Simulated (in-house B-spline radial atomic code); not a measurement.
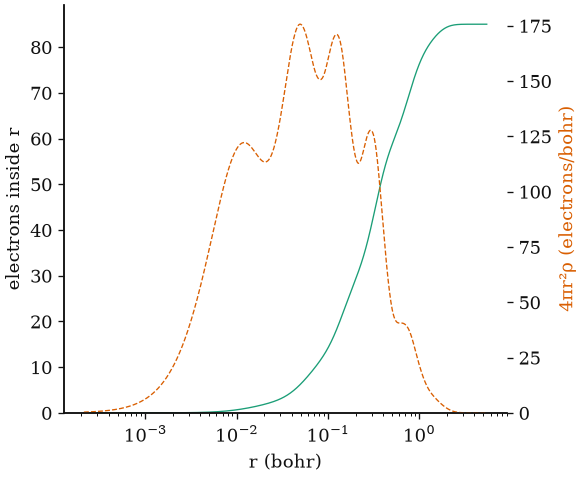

Pu⁹⁺ (Z = 94, 85 electrons); electrons: [Xe] 4f14 5d10 5f3 6s2 6p2 (high spin). Method: non-relativistic B3LYP, spin-polarised, spherical density, exact exchange averaged over the configuration, point nucleus, basis-set limit; computed with an in-house B-spline radial code.

The plot shows the number of electrons inside radius r (solid) and the radial density 4πr²ρ (dashed).

Question: What does the plot show?

Answer: The count levels off at 85 electrons. Half of them lie within 0.310 bohr, 90 % within 1.01 bohr and 99 % within 1.91 bohr. The radial density has minima at 0.020, 0.082, 0.22 and 0.60 bohr, where the count stands at 1.9, 11.4, 31.0 and 63.0; these part the shells that the density resolves.

Cost: the run behind this needed 0.91 s of wall time on one thread (processor not recorded).
